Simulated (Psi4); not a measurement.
## CH$_{2}$F$_{2}$: geometry relaxation

- system: CH$_{2}$F$_{2}$, SMILES FCF
- method: TPSS/6-311G**, RKS (Psi4 1.11)

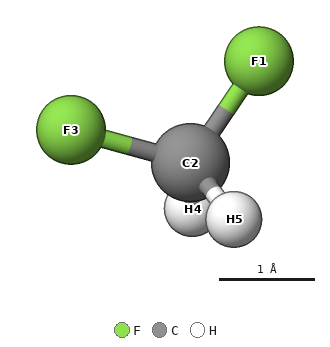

Fig. 1: The input geometry (ball-and-stick view, seen at a tilt; atoms are numbered from 1 in the order of the input). Bond lengths as drawn: C–F 1.29 to 1.34 Å and C–H 1.02 to 1.11 Å.

The input (ch2f2_ase.py)
```python
import numpy as np
from ase.calculators.psi4 import Psi4
from ase.io import read
from ase.optimize import BFGSLineSearch

atoms = read('ch2f2.sdf')
calc = Psi4(atoms=atoms, method='tpss', basis='6-311G**', memory='1600MB', num_threads=1, charge=0, multiplicity=1, label='psi4-calc')
atoms.calc = calc

opt = BFGSLineSearch(atoms)
done = opt.run(fmax=0.02, steps=60)
print('converged:', done)
for s, p in zip(atoms.symbols, atoms.positions):
    print(f'{s:2s} {p[0]:12.6f} {p[1]:12.6f} {p[2]:12.6f}')
```

File ch2f2.sdf
```

     RDKit          3D

  5  4  0  0  0  0  0  0  0  0999 V2000
   -1.0548    0.1560    0.6500 F   0  0  0  0  0  0  0  0  0  0  0  0
    0.0082   -0.0478   -0.0511 C   0  0  0  0  0  0  0  0  0  0  0  0
    1.0493   -0.2104    0.7787 F   0  0  0  0  0  0  0  0  0  0  0  0
   -0.1475   -0.9747   -0.6498 H   0  0  0  0  0  0  0  0  0  0  0  0
    0.0872    0.7642   -0.6663 H   0  0  0  0  0  0  0  0  0  0  0  0
  2  1  1  0
  3  2  1  0
  4  2  1  0
  5  2  1  0
M  END
$$$$
```

Run on 1 thread of Intel Xeon @ 2.90GHz (Ice Lake), 32 GiB of memory available, shared host.

Launched with:
```bash
python ch2f2_ase.py
```

The program's output
```
gradient() will perform analytic gradient computation.

   => Loading Basis Set <=

    Name: 6-311G**
    Role: ORBITAL
    Keyword: BASIS

         ---------------------------------------------------------
                                   SCF
                              RKS Reference
                        1 Threads,   1525 MiB Core
         ---------------------------------------------------------

  ==> Geometry <==

    Molecular point group: c1
    Full point group: C1

    Geometry (in Angstrom), charge = 0, multiplicity = 1:

       Center              X                  Y                   Z               Mass
    ------------   -----------------  -----------------  -----------------  -----------------
         F           -1.106729495242     0.184377459277     0.207053640729    18.998403162730
         C            0.012608626935    -0.022242041087    -0.561775794467    12.000000000000
         F            1.096019116147    -0.165424978198     0.270653056573    18.998403162730
         H           -0.118729330384    -0.952157329908    -1.124649788250     1.007825032230
         H            0.170500793878     0.859718284987    -1.191580530124     1.007825032230

  Running in c1 symmetry.

  Rotational constants: A =      1.62483  B =      0.34410  C =      0.30120 [cm^-1]
  Rotational constants: A =  48711.16382  B =  10315.84605  C =   9029.75846 [MHz]
  Nuclear repulsion =   76.376776416113884

  Charge       = 0
  Multiplicity = 1
  Electrons    = 26
  Nalpha       = 13
  Nbeta        = 13

  ==> Algorithm <==

  SCF Algorithm Type is DF.
  DIIS enabled.
  MOM disabled.
  Fractional occupation disabled.
  Guess Type is SAD.
  Energy threshold   = 1.00e-08
  Density threshold  = 1.00e-08
  Integral threshold = 1.00e-12

  ==> Primary Basis <==

  Basis Set: 6-311G**
    Blend: 6-311G**
    Number of shells: 32
    Number of basis functions: 66
    Number of Cartesian functions: 69
    Spherical Harmonics?: true
    Max angular momentum: 2

  ==> DFT Potential <==

   => LibXC <=

    Version 7.1.2

   => Composite Functional: TPSS <=

    TPSS Meta-GGA XC Functional

    Deriv               =              1
    GGA                 =           TRUE
    Meta                =           TRUE

    Exchange Hybrid     =          FALSE
    MP2 Hybrid          =          FALSE

   => Exchange Functionals <=

    1.0000   XC_MGGA_X_TPSS

   => Correlation Functionals <=

    1.0000   XC_MGGA_C_TPSS

   => LibXC Density Thresholds  <==

    XC_MGGA_C_TPSS:  1.00E-15
    XC_MGGA_X_TPSS:  1.00E-15

   => Molecular Quadrature <=

    Radial Scheme          =       TREUTLER
    Pruning Scheme         =           NONE
    Nuclear Scheme         =       TREUTLER

    Blocking Scheme        =         OCTREE
    BS radius alpha        =              1
    Pruning alpha          =              1
    Radial Points          =             75
    Spherical Points       =            302
    Total Points           =         109366
    Total Blocks           =            876
    Max Points             =            256
    Max Functions          =             66
    Weights Tolerance      =       1.00E-15

   => Loading Basis Set <=

    Name: (6-311G** AUX)
    Role: JKFIT
    Keyword: DF_BASIS_SCF

  ==> Integral Setup <==

  DFHelper Memory: AOs need 0.011 GiB; user supplied 0.676 GiB.
  SCF_SUBTYPE=INCORE selected. In-core MEM_DF algorithm will be used.
  Using in-core AOs.

  ==> MemDFJK: Density-Fitted J/K Matrices <==

    J tasked:                   Yes
    K tasked:                    No
    wK tasked:                   No
    Memory [MiB]:               692
    Algorithm:                 Core
    Schwarz Cutoff:           1E-12
    Mask sparsity (%):       1.1478
    Fitting Condition:        1E-10

   => Auxiliary Basis Set <=

  Basis Set: (6-311G** AUX)
    Blend: CC-PVTZ-JKFIT
    Number of shells: 95
    Number of basis functions: 297
    Number of Cartesian functions: 358
    Spherical Harmonics?: true
    Max angular momentum: 4

  Cached 100.0% of DFT collocation blocks in 0.442 [GiB].

  Minimum eigenvalue in the overlap matrix is 1.2539224482E-02.
  Reciprocal condition number of the overlap matrix is 2.5527299194E-03.
    Using symmetric orthogonalization.

  ==> Pre-Iterations <==

  SCF Guess: Superposition of Atomic Densities via on-the-fly atomic UHF (no occupation information).

   -------------------------
    Irrep   Nso     Nmo
   -------------------------
     A         66      66
   -------------------------
    Total      66      66
   -------------------------

  ==> Iterations <==

                           Total Energy        Delta E     RMS |[F,P]|

   @DF-RKS iter SAD:  -238.71938901793379   -2.38719e+02   0.00000e+00
   @DF-RKS iter   1:  -239.00935897596776   -2.89970e-01   6.26336e-03 ADIIS/DIIS
   @DF-RKS iter   2:  -239.00514320232026    4.21577e-03   6.72112e-03 ADIIS/DIIS
   @DF-RKS iter   3:  -239.07173738323354   -6.65942e-02   8.20515e-04 ADIIS/DIIS
   @DF-RKS iter   4:  -239.07248349126823   -7.46108e-04   4.34988e-04 ADIIS/DIIS
   @DF-RKS iter   5:  -239.07276525911988   -2.81768e-04   2.92492e-05 DIIS
   @DF-RKS iter   6:  -239.07276655614882   -1.29703e-06   4.34271e-06 DIIS
   @DF-RKS iter   7:  -239.07276658238533   -2.62365e-08   5.75112e-07 DIIS
   @DF-RKS iter   8:  -239.07276658268461   -2.99281e-10   2.75719e-07 DIIS
   @DF-RKS iter   9:  -239.07276658276629   -8.16840e-11   1.09576e-07 DIIS
   @DF-RKS iter  10:  -239.07276658278155   -1.52625e-11   3.16003e-09 DIIS
  Energy and wave function converged.

  ==> Post-Iterations <==

   Electrons on quadrature grid:
      Ntotal   =   25.9999760563 ; deviation = -2.394e-05

    Orbital Energies [Eh]
    ---------------------

    Doubly Occupied:

       1A    -24.400542     2A    -24.400508     3A    -10.141954
       4A     -1.164115     5A     -1.111820     6A     -0.651171
       7A     -0.492717     8A     -0.485659     9A     -0.481293
      10A     -0.356003    11A     -0.355325    12A     -0.339954
      13A     -0.297094

    Virtual:

      14A      0.042065    15A      0.078679    16A      0.083212
      17A      0.106290    18A      0.344686    19A      0.352758
      20A      0.388193    21A      0.389387    22A      0.517657
      23A      0.611323    24A      0.854767    25A      0.863543
      26A      0.889675    27A      0.921026    28A      1.113778
      29A      1.127105    30A      1.138897    31A      1.262482
      32A      1.420577    33A      1.480221    34A      1.484471
      35A      1.534388    36A      1.625763    37A      1.728890
      38A      1.816417    39A      1.850937    40A      1.995531
      41A      2.313206    42A      2.363181    43A      2.385823
      44A      2.652697    45A      2.775307    46A      3.006848
      47A      3.452199    48A      3.731247    49A      3.735079
      50A      3.756852    51A      3.804882    52A      3.829338
      53A      3.986677    54A      4.075420    55A      4.134603
      56A      4.582187    57A      4.739229    58A      5.997109
      59A      6.003245    60A      6.078028    61A      6.123770
      62A      6.255128    63A      6.489875    64A     23.642272
      65A     66.717610    66A     66.789057

    Final Occupation by Irrep:
              A
    DOCC [    13 ]
    NA   [    13 ]
    NB   [    13 ]

  @DF-RKS Final Energy:  -239.07276658278155

   => Energetics <=

    Nuclear Repulsion Energy =             76.3767764161138842
    One-Electron Energy =                -482.9770398531519504
    Two-Electron Energy =                 194.6788413106336293
    DFT Exchange-Correlation Energy =     -27.1513444563771351
    Empirical Dispersion Energy =           0.0000000000000000
    VV10 Nonlocal Energy =                  0.0000000000000000
    Total Energy =                       -239.0727665827815542

Computation Completed

Properties will be evaluated at   0.000000,   0.000000,   0.000000 [a0]

Properties computed using the SCF density matrix

 Multipole Moments:

 ------------------------------------------------------------------------------------
     Multipole            Electronic (a.u.)      Nuclear  (a.u.)        Total (a.u.)
 ------------------------------------------------------------------------------------

 L = 1.  Multiply by 2.5417464519 to convert [e a0] to [Debye]
 Dipole X            :         -0.0420888            0.0586378            0.0165490
 Dipole Y            :          0.0750006           -0.1045377           -0.0295371
 Dipole Z            :          1.8750947           -2.6220419           -0.7469472
 Magnitude           :                                                    0.7477141

 ------------------------------------------------------------------------------------

	total time  =          6 seconds =       0.10 minutes

         ------------------------------------------------------------
                                   SCF GRAD
         ------------------------------------------------------------

  ==> Geometry <==

    Molecular point group: c1
    Full point group: C1

    Geometry (in Angstrom), charge = 0, multiplicity = 1:

       Center              X                  Y                   Z               Mass
    ------------   -----------------  -----------------  -----------------  -----------------
         F           -1.106729495242     0.184377459277     0.207053640729    18.998403162730
         C            0.012608626935    -0.022242041087    -0.561775794467    12.000000000000
         F            1.096019116147    -0.165424978198     0.270653056573    18.998403162730
         H           -0.118729330384    -0.952157329908    -1.124649788250     1.007825032230
         H            0.170500793878     0.859718284987    -1.191580530124     1.007825032230

  Nuclear repulsion =   76.376776416113884

  ==> Basis Set <==

  Basis Set: 6-311G**
    Blend: 6-311G**
    Number of shells: 32
    Number of basis functions: 66
    Number of Cartesian functions: 69
    Spherical Harmonics?: true
    Max angular momentum: 2

  ==> DFJKGrad: Density-Fitted SCF Gradients <==

    Gradient:                    1
    J tasked:                  Yes
    K tasked:                   No
    wK tasked:                  No
    Integrals threads:           1
    Memory [MiB]:             1144
    Schwarz Cutoff:          1E-12
    Fitting Condition:       1E-10

   => Auxiliary Basis Set <=

  Basis Set: (6-311G** AUX)
    Blend: CC-PVTZ-JKFIT
    Number of shells: 95
    Number of basis functions: 297
    Number of Cartesian functions: 358
    Spherical Harmonics?: true
    Max angular momentum: 4

  ==> DFT Potential <==

   => LibXC <=

    Version 7.1.2

   => Composite Functional: TPSS <=

    TPSS Meta-GGA XC Functional

    Deriv               =              1
    GGA                 =           TRUE
    Meta                =           TRUE

    Exchange Hybrid     =          FALSE
    MP2 Hybrid          =          FALSE

   => Exchange Functionals <=

    1.0000   XC_MGGA_X_TPSS

   => Correlation Functionals <=

    1.0000   XC_MGGA_C_TPSS

   => LibXC Density Thresholds  <==

    XC_MGGA_C_TPSS:  1.00E-15
    XC_MGGA_X_TPSS:  1.00E-15

   => Molecular Quadrature <=

    Radial Scheme          =       TREUTLER
    Pruning Scheme         =           NONE
    Nuclear Scheme         =       TREUTLER

    Blocking Scheme        =         OCTREE
    BS radius alpha        =              1
    Pruning alpha          =              1
    Radial Points          =             75
    Spherical Points       =            302
    Total Points           =         109366
    Total Blocks           =            876
    Max Points             =            256
    Max Functions          =             66
    Weights Tolerance      =       1.00E-15

  -Total Gradient:
     Atom            X                  Y                   Z
    ------   -----------------  -----------------  -----------------
       1        0.000032830690    -0.000059404546     0.000008076935
       2       -0.000036862271     0.000054298931     0.000005355928
       3        0.000031525992    -0.000094197121     0.000098596225
       4        0.000007164642     0.000066349327     0.000125661927
       5       -0.000038128115     0.000040228739    -0.000065696790

	total time  =          1 seconds =       0.02 minutes
```

Standard output
```
Step[ FC]     Time          Energy          fmax
BFGSLineSearch:    0[  0] 01:03:07    -6505.158525       4.3149
BFGSLineSearch:    1[  2] 01:03:31    -6505.434596       1.5316
BFGSLineSearch:    2[  4] 01:03:56    -6505.483803       0.5003
BFGSLineSearch:    3[  6] 01:04:20    -6505.495977       0.4246
BFGSLineSearch:    4[  8] 01:04:45    -6505.500454       0.1291
BFGSLineSearch:    5[ 10] 01:05:10    -6505.500870       0.0815
BFGSLineSearch:    6[ 12] 01:05:34    -6505.501339       0.0073
converged: True
F     -1.128991     0.140984     0.699021
C     -0.009653    -0.065636    -0.069809
F      1.073758    -0.208819     0.762620
H     -0.140991    -0.995551    -0.632683
H      0.148240     0.816325    -0.699614
```

Trajectory as extended XYZ (Å, eV, eV/Å), 13 frames, from step=0 to step=12
```
5
Properties=species:S:1:pos:R:3:forces:R:3 step=0 energy=-6505.15858
F    -1.0548    0.1560    0.6500   -3.4775   0.4880   2.5074
C     0.0082   -0.0478   -0.0511    0.6402  -3.0839  -1.4809
F     1.0493   -0.2104    0.7787    1.3225  -0.0002   0.5596
H    -0.1475   -0.9747   -0.6498    0.3753   0.1429   0.2218
H     0.0872    0.7642   -0.6663    1.1371   2.4556  -1.8124
5
Properties=species:S:1:pos:R:3:forces:R:3 step=1 energy=-6504.11010
F    -1.1877    0.2010    0.7316    2.6376  -1.4479  -2.1407
C     0.0662   -0.1684   -0.1544    0.2231  11.5626   5.7099
F     1.1389   -0.1880    0.7700   -1.6103  -0.7460  -1.7405
H    -0.1018   -0.9457   -0.6742   -1.1154  -6.2730  -3.2304
H     0.1682    0.9004   -0.7850   -0.1290  -3.1028   1.4000
5
Properties=species:S:1:pos:R:3:forces:R:3 step=2 energy=-6505.43465
F    -1.0939    0.1692    0.6740   -0.4532  -0.3081   0.3074
C     0.0252   -0.0832   -0.0815   -0.5871   1.3457   0.4360
F     1.0756   -0.2038    0.7761    0.3261  -0.1730  -0.1710
H    -0.1341   -0.9662   -0.6570    0.0730  -1.0661  -0.2970
H     0.1110    0.8042   -0.7012    0.6410   0.2006  -0.2844
5
Properties=species:S:1:pos:R:3:forces:R:3 step=3 energy=-6505.02118
F    -1.1568    0.1396    0.7119    1.6453   0.3148  -0.9651
C    -0.0003    0.0047   -0.0798    0.4071  -3.8812  -0.6766
F     1.1475   -0.2263    0.7436   -1.5714   0.7958  -0.7097
H    -0.0985   -1.0740   -0.7060   -0.0311   2.8957   1.4829
H     0.2113    0.8483   -0.7738   -0.4487  -0.1153   0.8643
5
Properties=species:S:1:pos:R:3:forces:R:3 step=4 energy=-6505.48386
F    -1.1084    0.1624    0.6827    0.0947  -0.1780  -0.0180
C     0.0194   -0.0630   -0.0811   -0.4348  -0.2476  -0.0024
F     1.0922   -0.2090    0.7686   -0.1693   0.0668  -0.3315
H    -0.1259   -0.9910   -0.6682    0.1299   0.2147   0.3567
H     0.1341    0.8144   -0.7179    0.3796   0.1450  -0.0140
5
Properties=species:S:1:pos:R:3:forces:R:3 step=5 energy=-6505.43952
F    -1.0956    0.1466    0.6979   -0.8243   0.1300   0.4837
C    -0.0187   -0.0577   -0.0658    1.7905   0.8870  -1.0760
F     1.0984   -0.1985    0.7418   -0.0822  -0.0229   0.2187
H    -0.0959   -0.9828   -0.6298   -0.3520  -0.2386  -0.1713
H     0.2003    0.8421   -0.7179   -0.5348  -0.7578   0.5386
5
Properties=species:S:1:pos:R:3:forces:R:3 step=6 energy=-6505.49603
F    -1.1043    0.1574    0.6875   -0.1646  -0.0848   0.1135
C     0.0073   -0.0613   -0.0762    0.2359   0.1364  -0.3256
F     1.0941   -0.2057    0.7601   -0.1462   0.0361  -0.1582
H    -0.1164   -0.9884   -0.6560   -0.0278   0.0732   0.1884
H     0.1551    0.8232   -0.7179    0.1018  -0.1612   0.1732
5
Properties=species:S:1:pos:R:3:forces:R:3 step=7 energy=-6505.45116
F    -1.1090    0.1385    0.7147    0.4283   0.1566  -0.5946
C     0.0172   -0.0417   -0.0918   -0.4345  -0.8459   1.3659
F     1.0890   -0.1993    0.7391    0.4471   0.0684   0.3176
H    -0.0987   -0.9820   -0.6114   -0.2500  -0.2250  -0.4965
H     0.2045    0.8181   -0.6923   -0.1870   0.8455  -0.6010
5
Properties=species:S:1:pos:R:3:forces:R:3 step=8 energy=-6505.50051
F    -1.1054    0.1530    0.6938   -0.0144  -0.0323  -0.0605
C     0.0096   -0.0568   -0.0798    0.0812  -0.0717   0.0703
F     1.0929   -0.2042    0.7552   -0.0138   0.0446  -0.0549
H    -0.1123   -0.9869   -0.6457   -0.0771   0.0065   0.0286
H     0.1666    0.8220   -0.7120    0.0242   0.0526   0.0073
5
Properties=species:S:1:pos:R:3:forces:R:3 step=9 energy=-6505.49731
F    -1.1087    0.1484    0.6925    0.0444   0.0116   0.0203
C     0.0180   -0.0576   -0.0712   -0.3685   0.0587  -0.4432
F     1.0910   -0.1992    0.7504    0.3327  -0.0403   0.3045
H    -0.1196   -0.9879   -0.6383    0.0204   0.0695   0.0322
H     0.1724    0.8266   -0.7068   -0.0276  -0.1002   0.0784
5
Properties=species:S:1:pos:R:3:forces:R:3 step=10 energy=-6505.50092
F    -1.1062    0.1518    0.6935    0.0007  -0.0211  -0.0401
C     0.0117   -0.0570   -0.0776   -0.0292  -0.0382  -0.0577
F     1.0924   -0.2029    0.7540    0.0704   0.0235   0.0336
H    -0.1141   -0.9872   -0.6438   -0.0525   0.0225   0.0293
H     0.1681    0.8232   -0.7106    0.0110   0.0130   0.0260
5
Properties=species:S:1:pos:R:3:forces:R:3 step=11 energy=-6505.50095
F    -1.1097    0.1470    0.6898   -0.0045   0.0269   0.0384
C     0.0109   -0.0575   -0.0768    0.0317   0.0315   0.0542
F     1.0970   -0.1980    0.7564   -0.0706  -0.0135  -0.0418
H    -0.1257   -0.9871   -0.6365    0.0502  -0.0286  -0.0413
H     0.1703    0.8263   -0.7035   -0.0069  -0.0168  -0.0183
5
Properties=species:S:1:pos:R:3:forces:R:3 step=12 energy=-6505.50139
F    -1.1080    0.1494    0.6916   -0.0017   0.0031  -0.0004
C     0.0113   -0.0572   -0.0772    0.0019  -0.0028  -0.0003
F     1.0947   -0.2004    0.7552   -0.0016   0.0048  -0.0051
H    -0.1200   -0.9871   -0.6401   -0.0004  -0.0034  -0.0065
H     0.1692    0.8247   -0.7070    0.0020  -0.0021   0.0034
```

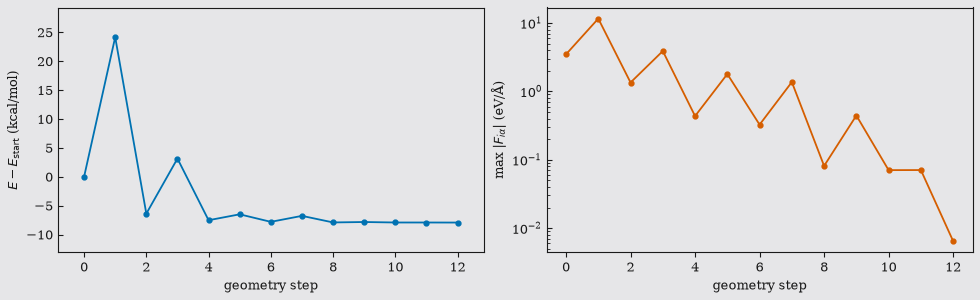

Fig. 2: Progress of the relaxation, step by step (steps are counted from 0).

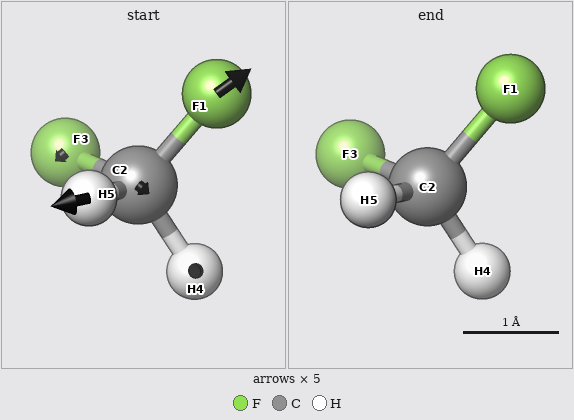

Fig. 3: Before (left) and after (right) the relaxation, at one scale (ball-and-stick view, seen at a tilt). The black arrows give the displacements, magnified 5 times. The atom that moves furthest after the best rigid fit is F1 (0.090 Å). By element the largest moves are F 0.090 Å, H 0.087 Å, C 0.031 Å. Among the contacts that change: F1–C2 1.290 → 1.374 Å, C2–H5 1.022 → 1.095 Å, C2–F3 1.341 → 1.374 Å, C2–H4 1.114 → 1.095 Å. Among the angles that change: F3–C2–H5 114.1° → 108.6°, H4–C2–H5 110.4° → 113.9°, F1–C2–H5 105.4° → 108.6°. The energy falls by 7.91 kcal/mol in 12 geometry steps. Largest force component: 3.5 eV/Å at the start, 0.0065 eV/Å at the end. (Atoms are counted from 1 in the order of the input.)

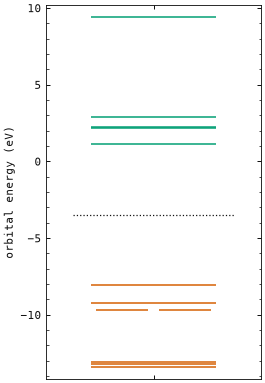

Fig. 4: Orbital energies near the frontier; the dotted line parts filled from empty levels, and levels within 0.02 eV of each other stand side by side. Highest filled −8.08 eV, lowest empty 1.14 eV, 9.22 eV apart.

Summary

- outcome: converged
- total energy: −239.072767 hartree
- basis functions: 66
- HOMO: −8.08 eV
- LUMO: 1.14 eV
- dipole moment: 1.90 D
- wall time: 2.6 min
- peak memory: 1.1 GiB
